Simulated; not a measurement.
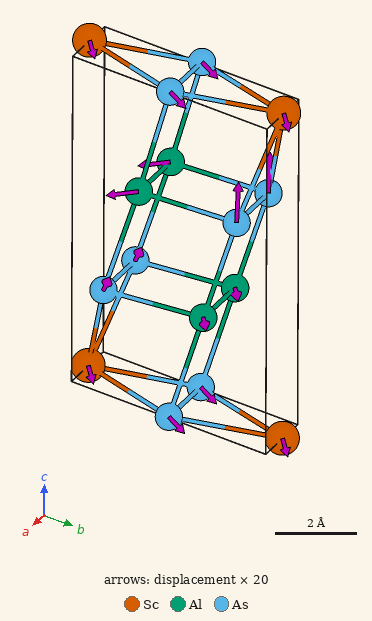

This is a relaxation of a crystal of ScAl2As3 (built on the SrCu2O3-65 type type). The starting structure is drawn; purple arrows show the displacements (the part carried along by the change of the cell is left out), 20 times their true length.

A ball-and-stick model of the cell of the calculation, reduced to other axes, seen slightly off an axis. Lengths and directions refer to the drawn axes.

Case: shaken.

These are results of an electronic-structure code, DFT, PBEsol, plane waves, PAW, not measurements.

Input
```yaml
crystal:
  lattice:
    - [2.4836793215, -7.9702980955, 0.0547867109]
    - [2.7330375296, 8.051912228, -0.0765576789]
    - [-0.0114051254, -0.0225203716, 2.752877659]
  atoms:
    - { symbol: Sc, position: [-0.0007383298, 0.0033509625, 0.4947378859] }
    - { symbol: Al, position: [0.6813129344, 0.3412772747, -0.007096809] }
    - { symbol: Al, position: [0.328597801, 0.6763459933, 0.0018596512] }
    - { symbol: As, position: [0.1685840021, 0.8466478637, 0.0050813437] }
    - { symbol: As, position: [0.8446940248, 0.161516714, -0.0071955722] }
    - { symbol: As, position: [0.497495549, 0.5009499083, -0.0029957712] }
kpoints:
  mp_grid: { grid: [4, 4, 6] }
hamiltonian:
  xc: pbesol
scf:
  occupations: { method: fermi_dirac, width: 0.05 }
relax:
  f_tol: 0.01
  cell: {}
  max_steps: 120
output:
  write_density: true
  write_potential: true
  elf: true
  volumetric_format: npy
```

Command:
```bash
dft run input.yaml --threads 2 --pin off --max-ram 2211MiB --backend cpu --events-out ev --progress --plain --runs-dir out
```

Describe the change and its energy.

Answer. The energy falls by 45.6 meV per cell of the calculation in 5 accepted moves (6 points after the start). The largest force component goes from 0.28 to 0.0036 eV/Å. Pressure: −1.27 GPa at the start and 0.00 GPa at the end. At 1 point the geometry stayed and the basis and grid were re-selected for the new cell (energy shift of 0.2 meV per cell of the calculation at most each time). As4 moves most relative to the cell: 0.052 Å along [−1 0 1]. By element the largest moves are As 0.052 Å, Al 0.042 Å, Sc 0.025 Å. The drawn cell changes as follows: a 2.753 → 2.710 Å (−1.6 %), b 5.217 → 5.199 Å (−0.3 %), c 8.348 → 8.455 Å (+1.3 %), α 106.4° → 107.9°, β 90.8° → 90.0°, γ 90.5° → 90.0°; the volume changes by −1.4 %. Among the contacts that change: Sc1–As4 2.986 → 2.897 Å, Al3–As4 2.647 → 2.721 Å, Sc1–As5 2.837 → 2.894 Å, As4–As4 2.753 → 2.710 Å. Bond angles that change, for instance: As4–Al2–As5 90.5° → 94.5°, As4–Al3–As5 97.8° → 94.6°, As5–Al3–As6 82.5° → 85.5°. Within 0.06 Å the space group is P1 at the start and Cmmm at the end; at a tighter tolerance small leftover displacements or strains of the cell lower it.

Limits of the set-up: the k-point mesh is coarse for a cell with partly filled bands.

The PBEsol relaxation behind this (6 atoms in its input) took 71 s of wall time on 2 threads of Arm Neoverse V2, with a peak memory of 0.51 GiB. The host was shared, and the program was a development build.
